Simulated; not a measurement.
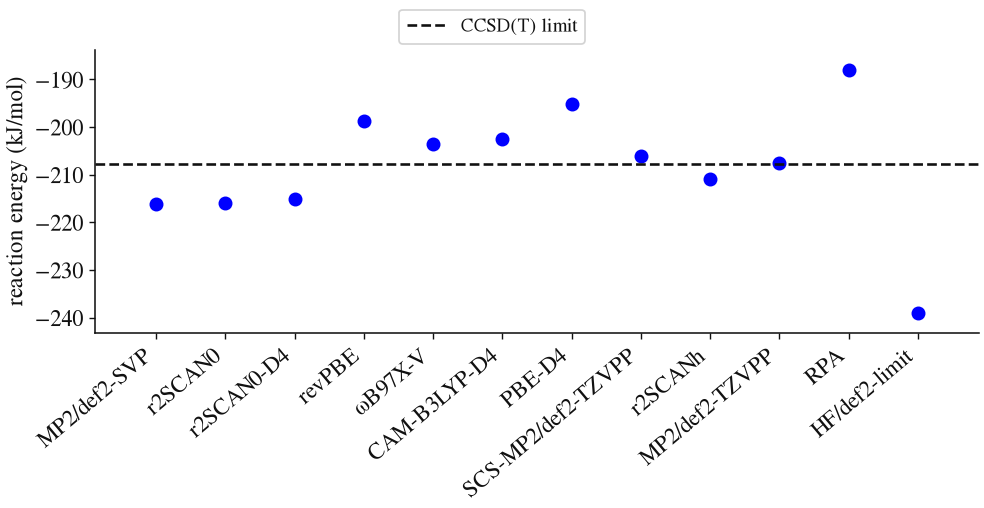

Electronic reaction energy of C₂H₆FIn (C[CH](F)[InH2]) + HI (I) → InH₂I ([InH2][I]) + C₂H₅F (CCF) (SMILES in brackets) at several levels (functionals in def2-TZVPP unless a basis is named), isolated molecules at PBE0-D4 triple-zeta geometries, minima by their frequencies, no zero-point or thermal terms. The line is frozen-core CCSD(T) at the basis limit (MP2 extrapolated from triple and quadruple zeta, plus CCSD(T) less MP2 in a smaller set). RPA holds a correlation term that converges slowly with the basis, so part of the distance to the limit is basis error. No dispersion term is added to r2SCAN0, revPBE and r2SCANh. The distance of MP2/def2-SVP, SCS-MP2/def2-TZVPP and MP2/def2-TZVPP to the limit includes basis error. Core potentials past Kr. The limit lies 9.0 kJ/mol from CCSD(T)/def2-TZVPP, so the line itself is uncertain by a part of that.

What range do the values span, the line included?

From −239.1 kJ/mol (HF/def2-limit) to −188.0 kJ/mol (RPA).

What do zero-point energy and temperature add?

Zero-point change 18.1 kJ/mol; at 298.15 K and 1 bar the CCSD(T) limit plus thermal terms gives an enthalpy of reaction of −193.0 and a free energy of −193.3 kJ/mol (harmonic PBE0-D4 modes, ideal gas).

Known limits of this run: outer-core shells are correlated without core-valence functions, which makes the correlated values less sure; spin-orbit coupling is left out, and with In and I it can shift these values.
